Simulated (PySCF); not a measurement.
# Geometry relaxation, with input and output: C4H12Si2

System: C4H12Si2, SMILES C[SiH2][SiH2]C1CC1.
Method: PBE0-D3(BJ)/def2-SVP geometry optimisation, gas phase (PySCF 2.14.0).

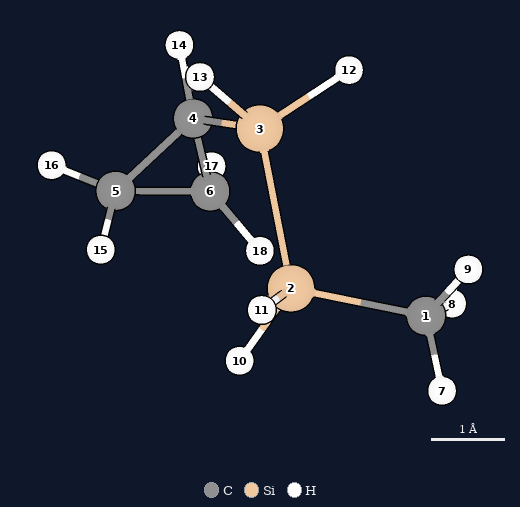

*The starting structure (ball-and-stick view, seen at a tilt; atoms are numbered from 1 in the order of the input).*

Bond lengths as drawn: C–C 1.49 to 1.50 Å, C–H 1.08 to 1.09 Å, C–Si 1.89 to 1.90 Å, H–Si 1.47 Å and Si–Si 2.32 Å.

**The input**
```
{"job": {"xc": "PBE0", "basis": "def2-SVP", "d3": "d3bj", "grid": 1, "kind": "geom"}, "charge": 0, "multiplicity": 1}
C      2.840565    -0.528226    -0.273588
Si     1.523437     0.489880     0.644627
Si    -0.143726     1.158302    -0.817828
C     -1.775383     0.259014    -0.514409
C     -2.221277    -0.058620     0.884613
C     -1.785216    -1.160364    -0.022022
H      3.624795    -0.865605     0.397977
H      2.407485    -1.408956    -0.740433
H      3.309979     0.058815    -1.058349
H      1.045340    -0.341104     1.762960
H      2.207090     1.628056     1.278405
H      0.195980     0.910633    -2.230514
H     -0.441220     2.596763    -0.721706
H     -2.578098     0.506187    -1.200737
H     -1.572771     0.212812     1.705309
H     -3.271834     0.026712     1.122214
H     -2.534374    -1.835646    -0.409678
H     -0.839531    -1.642337     0.181503
```

The first line tells a small driver script what to run in PySCF; the rest is the geometry in Å.

**The program's output**
```
step   0  E = -737.88158341  max force = 0.021379
step   1  E = -737.88601097  max force = 0.003155
step   2  E = -737.88616495  max force = 0.001407
step   3  E = -737.88621259  max force = 0.000343
step   4  E = -737.88625497  max force = 0.000971
step   5  E = -737.88637652  max force = 0.002687
step   6  E = -737.88649894  max force = 0.004099
step   7  E = -737.88667038  max force = 0.002922
step   8  E = -737.88697591  max force = 0.001523
step   9  E = -737.88701829  max force = 0.001063
step  10  E = -737.88704598  max force = 0.000492
step  11  E = -737.88706817  max force = 0.000240
step  12  E = -737.88707129  max force = 0.000225
optimisation converged
```

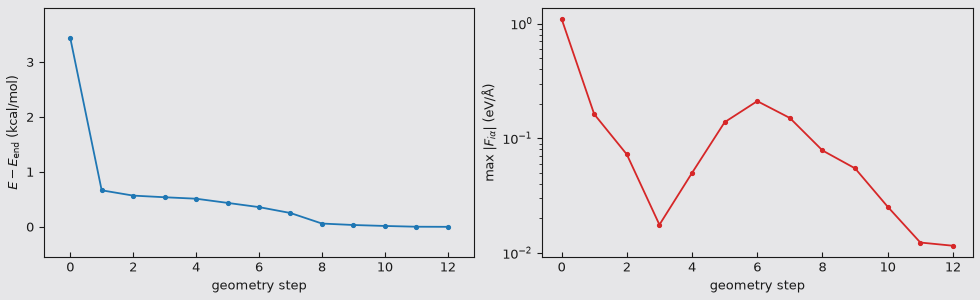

*Progress of the relaxation, step by step (steps are counted from 0).*

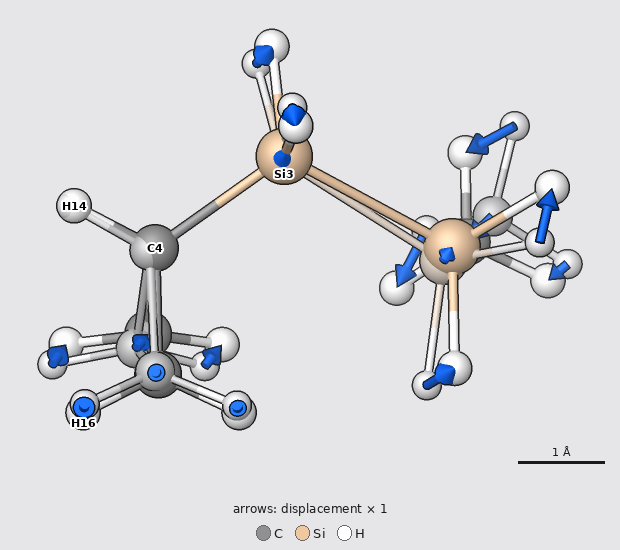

*Start (faint) and end (solid) with the displacements as blue arrows, at true length (ball-and-stick view, seen at a tilt). The two geometries are laid on each other by the best rigid fit.*

After 12 geometry steps the energy has fallen by 3.44 kcal/mol. The largest force component goes from 1.1 to 0.012 eV/Å. H8 moves most after the best rigid fit: 0.80 Å. Largest moves by element: H 0.80 Å, C 0.43 Å, Si 0.26 Å. Among the contacts that change: Si2–Si3 2.316 → 2.353 Å, Si2–H10 1.473 → 1.500 Å, C1–H7 1.086 → 1.101 Å, C5–H15 1.081 → 1.095 Å. Among the angles that change: Si2–Si3–H12 113.0° → 108.0°, C4–Si3–H12 105.9° → 110.2°, Si3–Si2–H10 114.1° → 110.2°. (Atoms are counted from 1 in the order of the input.)

**Results in brief**

```tsv
quantity	value
outcome	converged
total energy	−737.887071 hartree
dipole moment	1.15 D
point group	C1
hardware	1 CPU thread, shared host
wall time	3.1 min
peak memory	0.61 GiB
```
